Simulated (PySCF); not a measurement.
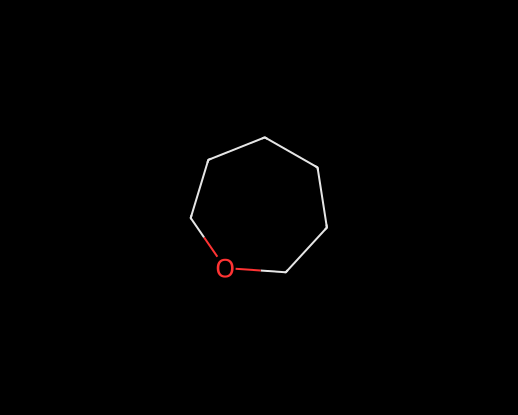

Computed geometry: GFN2-xTB optimisation. No frequency run is at hand to confirm it as a minimum. Properties computed with ωB97X-D/def2-SVPD, gas phase (PySCF 2.14.0). Excitations: vertical, linear response.

Estimate the LUMO energy (Kohn–Sham orbital).

2.41 eV.

Estimate the mean static polarisability.

73.2 bohr³.

Give the brightest of the 8 lowest singlets at this level.

8.12 eV.

Estimate the dipole moment.

1.42 D.

Run time: the TDDFT wB97X-D/def2-SVPD run behind this (19 atoms in its input) needed 60 s on one thread (processor not recorded).
